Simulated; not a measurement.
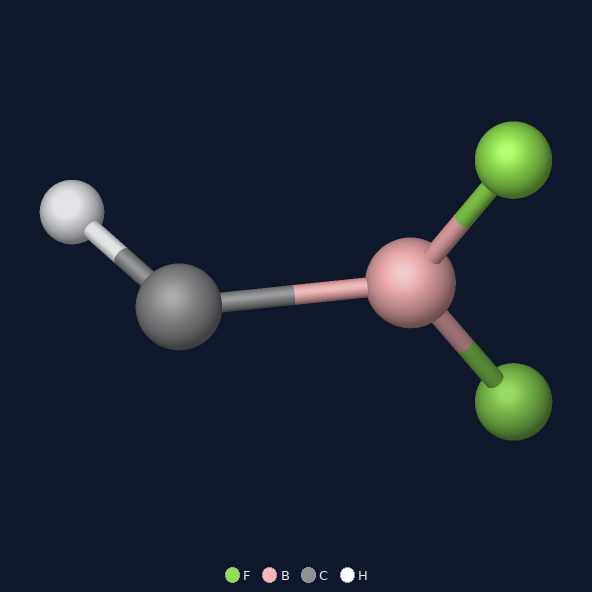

The geometry was computed by an optimisation with PBE0-D4/def2-TZVP. No frequency run is at hand to confirm it as a minimum. Properties computed with RKS PBE0-D4/def2-TZVPP.

Question: Estimate the LUMO energy (Kohn–Sham orbital).

Answer: −4.23 eV.

Question: Estimate the HOMO energy (Kohn–Sham orbital).

Answer: −7.66 eV.

The PBE0-D4/def2-TZVPP run behind this (5 atoms in its input) took 0.9 s of wall time on 2 threads of Intel Xeon Platinum 8488C. The host was shared, and the program was a development build.
